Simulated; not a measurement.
# CH5AlCl2O: what the fields show

```yaml
atoms:
  - { symbol: Al, position_ang: [0.2602, 0.5177, 0.1649] }
  - { symbol: Cl, position_ang: [2.2261, 0.4663, 1.0254] }
  - { symbol: C, position_ang: [-0.0085, -0.1532, -1.6297] }
  - { symbol: Cl, position_ang: [-0.9584, 2.1303, 0.8863] }
  - { symbol: H, position_ang: [0.2581, -1.0164, 2.0733] }
  - { symbol: O, position_ang: [-0.4756, -0.7852, 1.4795] }
  - { symbol: H, position_ang: [0.4035, -1.1681, -1.7506] }
  - { symbol: H, position_ang: [0.4989, 0.4940, -2.3632] }
  - { symbol: H, position_ang: [-1.0760, -0.1815, -1.9003] }
  - { symbol: H, position_ang: [-1.1283, -0.3038, 2.0143] }
```

Level of theory: RKS PBE0-D4/def2-SVP.

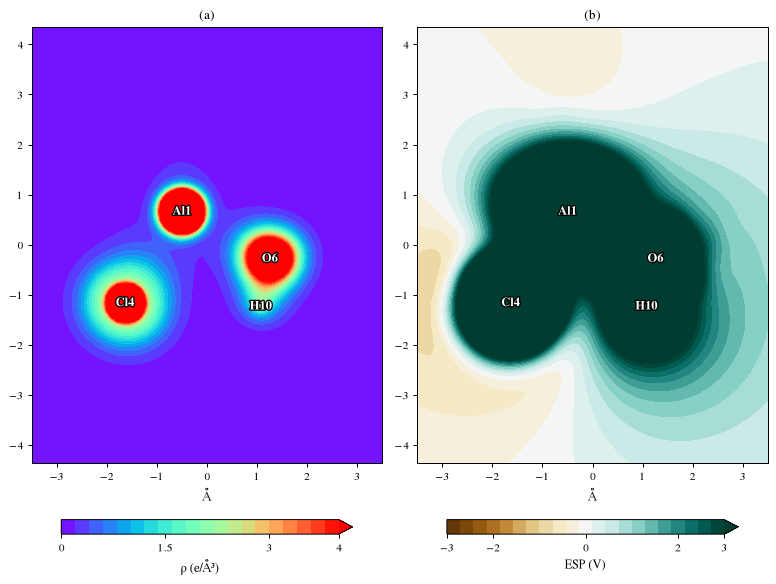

Figure 1. (a) electron density; (b) electrostatic potential on the plane of atoms Al1, O6 and H10.

Q: Describe what can be read from this map.

A: The plane passes through Al, Cl, O and H nuclei.
Al–O (1.99 Å): ρ at the midpoint is about 0.44 e/Å³.
Al–Cl (2.15 Å): the density is about 0.65 e/Å³ at the midpoint.
O–H (0.97 Å): ρ is about 3.7 e/Å³ halfway.
In this plane, outside the dense part of the molecule, the potential is most negative (−0.9 V) near Cl4.

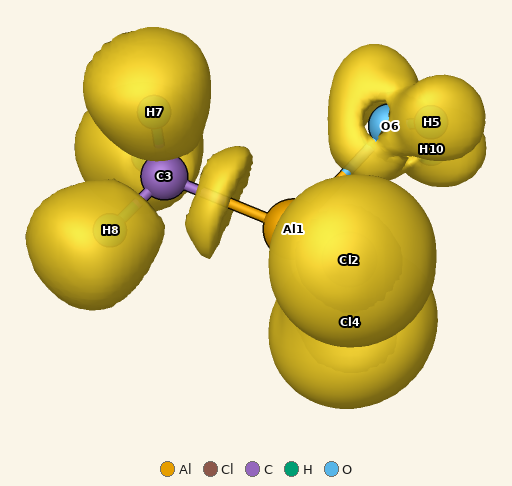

Figure 2. Isosurface of the ELF at 0.8 (yellow), seen from one side. Core shells and regions of very low density are left out.

Q: Describe the localisation domains.

A: The surface consists of one region between bonded Al–C atoms (shared pairs), three regions around hydrogen nuclei, two regions on Cl in which the atom's valence shell and bonds are merged and one joined region spread over several atoms (H, O), in which their bonds and any lone pairs are merged.


C–Al (1.93 Å): the ELF peaks at about 0.95 between the atoms: a shared but strongly polarised pair. Al–O (1.99 Å): the ELF peaks at about 0.90 in the valence shell of O, 0.7 Å from its nucleus, and is about 0.50 at the midpoint.

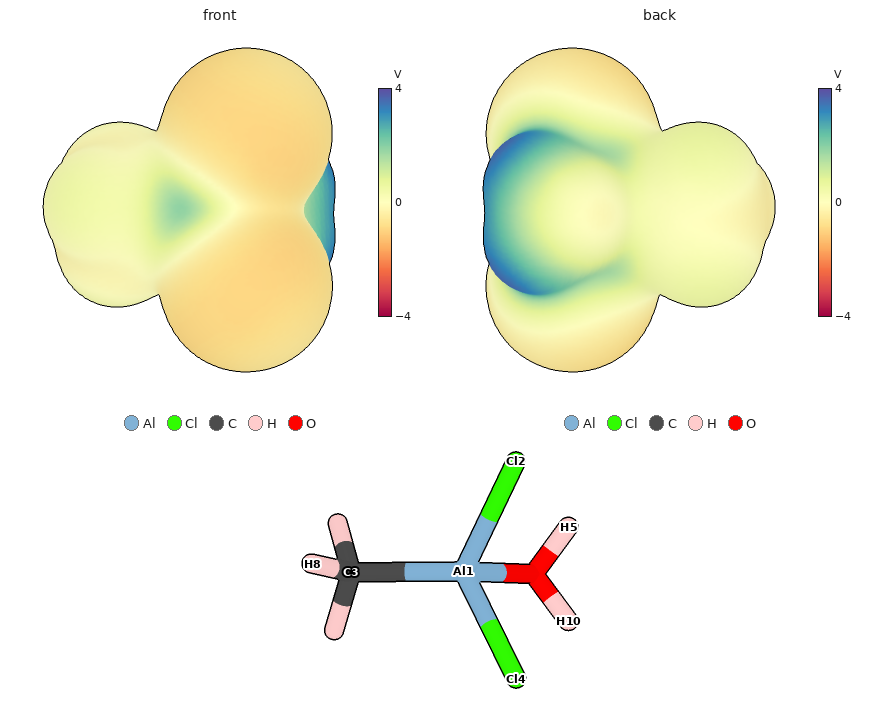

Figure 3. The molecular electrostatic potential painted on the density surface at 0.002 e/bohr³, seen from the front and from behind; the colour scale runs from red (negative) to blue (positive). The bare structure is drawn below in the same view.

Q: Which sites attract a positive test charge, and which a negative one?

A: A positive charge is drawn to the negative regions and a negative charge to the positive ones. The most negative region (about −1.0 V) lies over Cl2 and Cl4, the most positive (about +3.5 V) over H5 and H10.

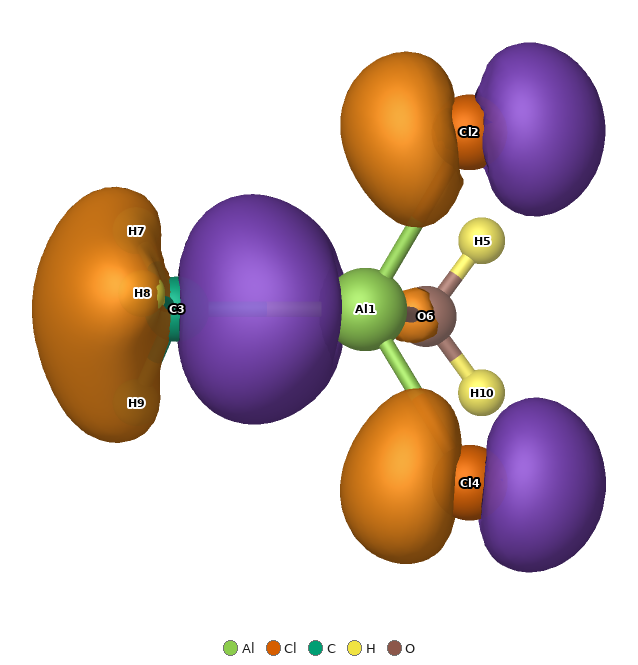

Figure 4. The HOMO at ±0.1 Å⁻³ᐟ² (orange and purple are the two phases), seen at a tilt.

Q: What is the character of this orbital?

A: It lies mainly on C3 (about 40 %), Cl4 (about 20 %), Cl2 (about 20 %) and Al1 (about 15 %). Its energy is −8.14 eV.

Time and hardware: the PBE0-D4/def2-SVP relaxation behind this (10 atoms in its input) took 49 s on 2 threads of Arm Neoverse V2, with a peak memory of 0.24 GiB. Command: `dft run input.yaml --threads 2 --pin off --max-ram 3072MiB --backend cpu --events-out ev --progress --plain --runs-dir out`. The host was shared with other jobs. The program was a development build.
